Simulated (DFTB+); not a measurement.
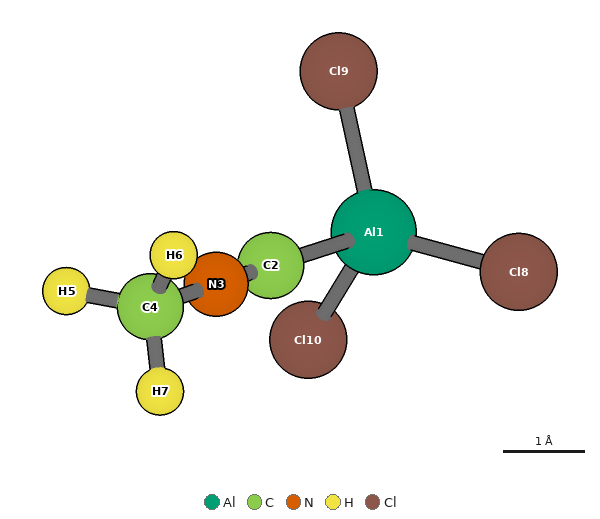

Fig. 1: The starting structure (ball-and-stick view, seen at a tilt; atoms are numbered from 1 in the order of the input). Sticks mark near contacts. Bond lengths as drawn: Al–C 2.14 Å, Al–Cl 2.05 Å, C–H 1.09 Å and C–N 1.15 to 1.39 Å.

**Geometry relaxation of C₂H₃AlCl₃N**

System: C₂H₃AlCl₃N (Al(CNMe)Cl3).
Method: GFN2-xTB, R-SCC, dispersion built in (DFTB+ 25.1).

The geometry comes from this level: GFN2-xTB.

Input (dftb_in.hsd)
```
Geometry = GenFormat {
  <<< "start.gen"
}
Driver = GeometryOptimisation {
  Optimiser = Rational {}
  MaxSteps = 200
  Convergence = {
    GradElem = 0.0001
  }
  AppendGeometries = Yes
}
Hamiltonian = xTB {
  Method = "GFN2-xTB"
  Charge = 0
  SCCTolerance = 1e-08
  Filling = Fermi {
    Temperature [Kelvin] = 300
  }
}
Analysis = {
  PrintForces = Yes
}
Options = {
  WriteResultsTag = Yes
}
ParserOptions = {
  ParserVersion = 14
}
```

File start.gen
```
10 C
Al C N H Cl
   1  1     -0.002410      0.004440     -2.429920
   2  2     -0.013990      0.007420     -0.290200
   3  3     -0.005950      0.001580      0.861130
   4  2      0.002540     -0.004670      2.246840
   5  4     -1.025330     -0.015990      2.612540
   6  4      0.511380      0.890620      2.606800
   7  4      0.528280     -0.893300      2.598340
   8  5      2.029690      0.004670     -2.715100
   9  5     -1.013620      1.760070     -2.751120
  10  5     -1.010580     -1.754840     -2.739310
```

Machine: 1 thread of Intel Xeon @ 2.90GHz (Ice Lake), 32 GiB of memory available, shared host.

Run as:
```bash
dftb+ > output.log
```

What the program printed
```
|  DFTB+ development version (commit: a23bfb2)

Reading input file 'dftb_in.hsd'
Parser version: 14

--------------------------------------------------------------------------------

Processed input in HSD format written to 'dftb_pin.hsd'

Starting initialization...
--------------------------------------------------------------------------------
OpenMP threads:              1
Chosen random seed:          1865720237
Current stacksize:           unlimited
Mode:                        Geometry optimisation relaxation
Self consistent charges:     Yes
SCC-tolerance:                 0.100000E-07
Max. scc iterations:                    100
Shell resolved Hubbard:      Yes
Spin polarisation:           No
Nr. of up electrons:            20.000000
Nr. of down electrons:          20.000000
Periodic boundaries:         No
Electronic solver:           Relatively robust
Mixer:                       Broyden mixer
Mixing parameter:                  0.200000
Nr. of chrg. vec. in memory:            100
Max. SCC-cycles:                        100
Max. nr. of geometry steps:             200
tblite library version:      0.3.0
-> parametrization:          GFN2-xTB
-> repulsion:                Yes
-> dispersion:               Yes
-> halogen bonding:          No
-> electrostatics:           Yes
   -> isotropic:             Yes
   -> anisotropic:           Yes
   -> third-order:           Yes
Electronic temperature:              0.950045E-03 H      0.258520E-01 eV
Initial charges:             Set automatically (system chrg:   0.000E+00)
Included shells:            Al:  s, p, d
                             C:  s, p
                             N:  s, p
                             H:  s
                            Cl:  s, p, d
Extra options:
                             Mulliken analysis
                             Force calculation
Force type                   original

--------------------------------------------------------------------------------

***  Geometry step: 0

 iSCC Total electronic   Diff electronic      SCC error
    1   -0.23679848E+02    0.00000000E+00    0.15953426E+01
    2   -0.23753986E+02   -0.23679848E+02    0.11974674E+01
    3   -0.23810380E+02   -0.74138287E-01    0.72192124E+00
    4   -0.23813716E+02   -0.56393706E-01    0.22483715E+00
    5   -0.23810074E+02   -0.33363962E-02    0.14165483E+00
    6   -0.23809294E+02    0.36421961E-02    0.66160057E-01
    7   -0.23810013E+02    0.77973582E-03    0.49025752E-01
    8   -0.23810694E+02   -0.71821884E-03    0.28232227E-01
    9   -0.23810804E+02   -0.68162372E-03    0.67728272E-02
   10   -0.23810821E+02   -0.10940356E-03    0.84976999E-02
   11   -0.23810827E+02   -0.17835092E-04    0.34203384E-02
   12   -0.23810840E+02   -0.54911735E-05    0.37050883E-02
   13   -0.23810850E+02   -0.12914974E-04    0.39143481E-02
   14   -0.23810858E+02   -0.10376924E-04    0.70958130E-03
   15   -0.23810859E+02   -0.76605890E-05    0.16272583E-03
   16   -0.23810860E+02   -0.15164360E-05    0.25154229E-03
   17   -0.23810861E+02   -0.87465300E-06    0.23204065E-03
   18   -0.23810860E+02   -0.34320537E-06    0.49945694E-04
   19   -0.23810860E+02    0.83076468E-07    0.47634280E-04
   20   -0.23810860E+02    0.13173673E-06    0.48895270E-05
   21   -0.23810860E+02    0.85670141E-07    0.17950017E-04
   22   -0.23810860E+02    0.10263992E-07    0.60542370E-05
   23   -0.23810860E+02   -0.63600467E-08    0.60699532E-05
   24   -0.23810860E+02   -0.36243566E-07    0.54196580E-06
   25   -0.23810860E+02    0.25010614E-07    0.29505812E-06
   26   -0.23810860E+02    0.14183001E-08    0.54782823E-07
   27   -0.23810860E+02   -0.12880470E-08    0.20190779E-07
   28   -0.23810860E+02   -0.17218937E-09    0.39881217E-07
   29   -0.23810860E+02    0.23855407E-09    0.81369755E-08

Total Energy:                      -23.6189043061 H         -642.7031 eV
Extrapolated to 0K:                -23.6189043061 H         -642.7031 eV
Total Mermin free energy:          -23.6189043061 H         -642.7031 eV
Force related energy:              -23.6189043061 H         -642.7031 eV

total energy  -2.3618904E+01 H       energy change -2.3618904E+01 H
gradient norm  3.6496725E-04 H/a0    max. gradient  1.9661144E-04 H/a0
step length    0.0000000E+00 a0      max. step      0.0000000E+00 a0

--------------------------------------------------------------------------------

***  Geometry step: 1

 iSCC Total electronic   Diff electronic      SCC error
    1   -0.23810746E+02    0.00000000E+00    0.17316534E-03
    2   -0.23810747E+02    0.11399882E-03    0.89306672E-04
    3   -0.23810747E+02   -0.72164007E-06    0.87576749E-04
    4   -0.23810746E+02    0.29243974E-06    0.60629452E-04
    5   -0.23810746E+02    0.30738559E-06    0.12286963E-04
    6   -0.23810746E+02    0.50254279E-06    0.10243824E-04
    7   -0.23810746E+02   -0.71715110E-07    0.76820185E-05
    8   -0.23810746E+02   -0.57604073E-07    0.41779101E-05
    9   -0.23810746E+02   -0.20530095E-07    0.12024219E-05
   10   -0.23810746E+02    0.16241870E-07    0.63904961E-06
   11   -0.23810746E+02    0.11927259E-07    0.54578520E-06
   12   -0.23810746E+02    0.53319447E-08    0.23751842E-06
   13   -0.23810746E+02    0.69099535E-08    0.15489818E-06
   14   -0.23810746E+02   -0.41642210E-08    0.70022834E-07
   15   -0.23810746E+02   -0.56208478E-08    0.75970569E-08

Total Energy:                      -23.6189043501 H         -642.7031 eV
Extrapolated to 0K:                -23.6189043501 H         -642.7031 eV
Total Mermin free energy:          -23.6189043501 H         -642.7031 eV
Force related energy:              -23.6189043501 H         -642.7031 eV

total energy  -2.3618904E+01 H       energy change -4.4015408E-08 H
gradient norm  4.2013781E-04 H/a0    max. gradient  3.1621589E-04 H/a0
step length    3.6496725E-04 a0      max. step      1.9661144E-04 a0

--------------------------------------------------------------------------------

***  Geometry step: 2

 iSCC Total electronic   Diff electronic      SCC error
    1   -0.23810792E+02    0.00000000E+00    0.17588922E-03
    2   -0.23810792E+02   -0.46047831E-04    0.11400364E-03
    3   -0.23810792E+02    0.23206437E-06    0.90347175E-04
    4   -0.23810792E+02   -0.70367495E-07    0.57435763E-04
    5   -0.23810792E+02   -0.63438190E-07    0.14985917E-04
    6   -0.23810792E+02   -0.13380927E-06    0.11056405E-04
    7   -0.23810792E+02    0.19494930E-07    0.68979362E-05
    8   -0.23810792E+02    0.53627971E-07    0.32201398E-05
    9   -0.23810792E+02   -0.18156818E-07    0.84658628E-06
   10   -0.23810792E+02   -0.17064469E-07    0.72561165E-06
   11   -0.23810792E+02   -0.32219667E-08    0.49014109E-06
   12   -0.23810792E+02   -0.32503493E-08    0.18869283E-06
   13   -0.23810792E+02   -0.18318254E-08    0.71678270E-07
   14   -0.23810792E+02    0.40730725E-08    0.19946213E-07
   15   -0.23810792E+02    0.18789486E-08    0.12734196E-07
   16   -0.23810792E+02    0.30401637E-09    0.40934960E-08

Total Energy:                      -23.6189044066 H         -642.7031 eV
Extrapolated to 0K:                -23.6189044066 H         -642.7031 eV
Total Mermin free energy:          -23.6189044066 H         -642.7031 eV
Force related energy:              -23.6189044066 H         -642.7031 eV

total energy  -2.3618904E+01 H       energy change -5.6553066E-08 H
gradient norm  1.3256338E-04 H/a0    max. gradient  6.9355963E-05 H/a0
step length    3.3061565E-04 a0      max. step      1.4661043E-04 a0

Geometry converged

--------------------------------------------------------------------------------
--------------------------------------------------------------------------------
SCC                                    +       0.07 ( 82.5%)       0.07 ( 84.3%)
--------------------------------------------------------------------------------
Missing                                +       0.01 ( 17.5%)       0.01 ( 15.7%)
Total                                  =       0.08 (100.0%)       0.08 (100.0%)
--------------------------------------------------------------------------------
```

Trajectory as extended XYZ (Å, eV, eV/Å), 3 frames, from step=0 to step=2
```
10
Properties=species:S:1:pos:R:3 step=0 energy=-642.70313
Al   -0.0024    0.0044   -2.4299
C    -0.0140    0.0074   -0.2902
N    -0.0060    0.0016    0.8611
C     0.0025   -0.0047    2.2468
H    -1.0253   -0.0160    2.6125
H     0.5114    0.8906    2.6068
H     0.5283   -0.8933    2.5983
Cl    2.0297    0.0047   -2.7151
Cl   -1.0136    1.7601   -2.7511
Cl   -1.0106   -1.7548   -2.7393
10
Properties=species:S:1:pos:R:3 step=1 energy=-642.70313
Al   -0.0024    0.0045   -2.4299
C    -0.0140    0.0074   -0.2903
N    -0.0060    0.0016    0.8612
C     0.0025   -0.0046    2.2468
H    -1.0253   -0.0160    2.6125
H     0.5114    0.8906    2.6068
H     0.5283   -0.8933    2.5984
Cl    2.0297    0.0047   -2.7151
Cl   -1.0136    1.7601   -2.7511
Cl   -1.0106   -1.7549   -2.7393
10
Properties=species:S:1:pos:R:3 step=2 energy=-642.70313
Al   -0.0024    0.0046   -2.4299
C    -0.0140    0.0074   -0.2903
N    -0.0060    0.0016    0.8611
C     0.0025   -0.0046    2.2468
H    -1.0252   -0.0160    2.6125
H     0.5114    0.8906    2.6068
H     0.5283   -0.8934    2.5984
Cl    2.0297    0.0047   -2.7151
Cl   -1.0136    1.7600   -2.7511
Cl   -1.0106   -1.7550   -2.7393
```

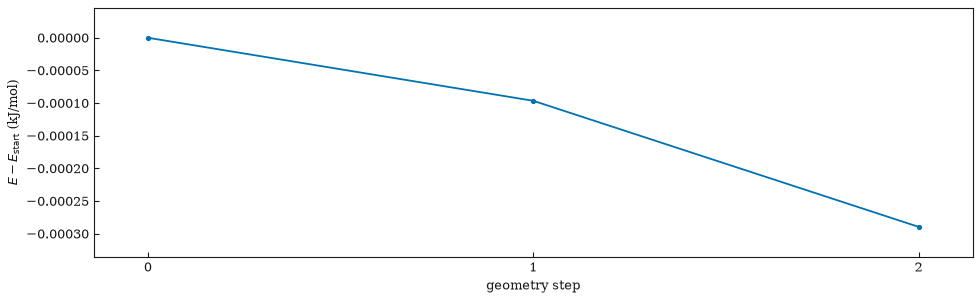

Fig. 2: Progress of the relaxation, step by step (steps are counted from 0). The atoms keep their places after the best rigid fit (all moves are under 0.005 Å). The energy falls by next to nothing (0.0 kJ/mol) in 2 geometry steps.

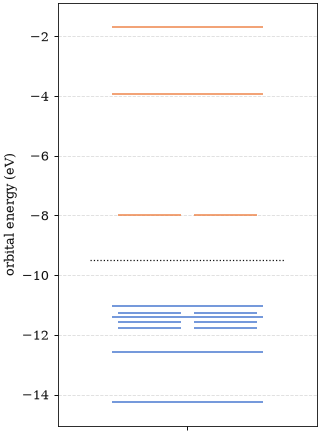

Fig. 3: Orbital energies near the frontier; the dotted line parts filled from empty levels, and levels within 0.02 eV of each other stand side by side. Highest filled −11.04 eV, lowest empty −7.98 eV, 3.06 eV apart.

Summary

```csv
quantity,value
outcome,converged
Mermin free energy,−23.618904 hartree
basis functions,51
largest force,0.004 eV/Å
HOMO,−11.04 eV
LUMO,−7.98 eV
dipole moment,8.63 D
peak memory,0.073 GiB
```

Remarks

Settings noted for this run: gtol.

The DFTB+ run behind this (10 atoms in its input) took 0.12 s (wall time) on one thread of Intel Xeon Platinum 8375C (Ice Lake). The machine was shared with other jobs.
